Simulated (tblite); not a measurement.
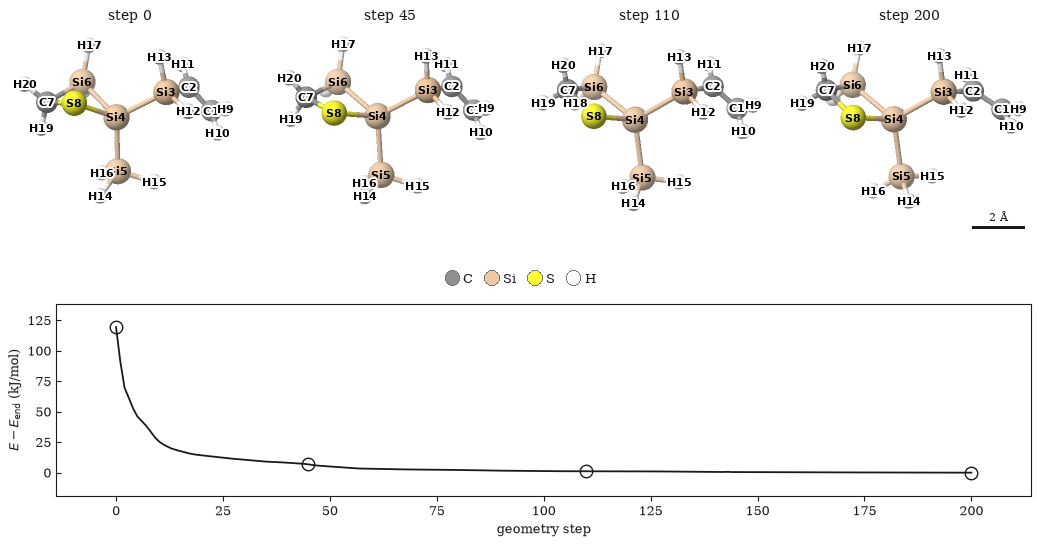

Frames of a relaxation of C3H12SSi4, marked on the history of the run. Style: ball-and-stick. Shown face on.

All numbers below come from tblite 0.8.0, GFN2-xTB geometry optimisation, gas phase. 

Question: What happens along the run?

Answer: Over 200 geometry steps the energy falls by 119.5 kJ/mol. The atom that moves furthest after the best rigid fit is H19 (1.32 Å). Largest moves by element: H 1.32 Å, C 0.59 Å, S 0.57 Å, Si 0.51 Å. Some distances before and after: Si6–S8 2.604 → 2.975 Å, Si3–Si4 2.201 → 2.350 Å, Si4–Si5 2.203 → 2.342 Å, Si4–Si6 2.232 → 2.359 Å. Bond angles that change, for instance: Si6–C7–S8 90.3° → 104.9°, Si4–Si6–H18 110.9° → 121.1°, Si4–Si6–H17 112.5° → 121.5°. Among other motions, torsion angles change about Si6–C7 by about 40°, C7–S8 by about 40°, Si4–Si5 by about 35°. The run took 11 s on 1 thread of Intel(R) Xeon(R) Processor @ 2.50GHz (shared host). From step 0 to 45: H18 moves most (0.69 Å), energy −112.7 kJ/mol. From step 45 to 110: H19 moves most (0.80 Å), energy −5.65 kJ/mol. From step 110 to 200: H15 moves most (0.75 Å), energy −1.16 kJ/mol.

```json
{"step": "0", "E − E(0), kJ/mol": "0.00"}
{"step": "1", "E − E(0), kJ/mol": "-28.41"}
{"step": "2", "E − E(0), kJ/mol": "-49.89"}
{"step": "3", "E − E(0), kJ/mol": "-58.27"}
{"step": "4", "E − E(0), kJ/mol": "-66.90"}
{"step": "5", "E − E(0), kJ/mol": "-73.41"}
{"step": "6", "E − E(0), kJ/mol": "-77.18"}
{"step": "7", "E − E(0), kJ/mol": "-80.84"}
{"step": "8", "E − E(0), kJ/mol": "-85.39"}
{"step": "9", "E − E(0), kJ/mol": "-90.12"}
{"step": "10", "E − E(0), kJ/mol": "-93.77"}
{"step": "20", "E − E(0), kJ/mol": "-105.25"}
{"step": "30", "E − E(0), kJ/mol": "-108.89"}
{"step": "40", "E − E(0), kJ/mol": "-111.29"}
{"step": "50", "E − E(0), kJ/mol": "-114.42"}
{"step": "60", "E − E(0), kJ/mol": "-116.30"}
{"step": "70", "E − E(0), kJ/mol": "-116.88"}
{"step": "80", "E − E(0), kJ/mol": "-117.28"}
{"step": "90", "E − E(0), kJ/mol": "-117.83"}
{"step": "100", "E − E(0), kJ/mol": "-118.22"}
{"step": "110", "E − E(0), kJ/mol": "-118.32"}
{"step": "120", "E − E(0), kJ/mol": "-118.38"}
{"step": "130", "E − E(0), kJ/mol": "-118.54"}
{"step": "140", "E − E(0), kJ/mol": "-118.82"}
{"step": "150", "E − E(0), kJ/mol": "-119.09"}
{"step": "160", "E − E(0), kJ/mol": "-119.16"}
{"step": "170", "E − E(0), kJ/mol": "-119.25"}
{"step": "180", "E − E(0), kJ/mol": "-119.37"}
{"step": "190", "E − E(0), kJ/mol": "-119.44"}
{"step": "200", "E − E(0), kJ/mol": "-119.48"}
```
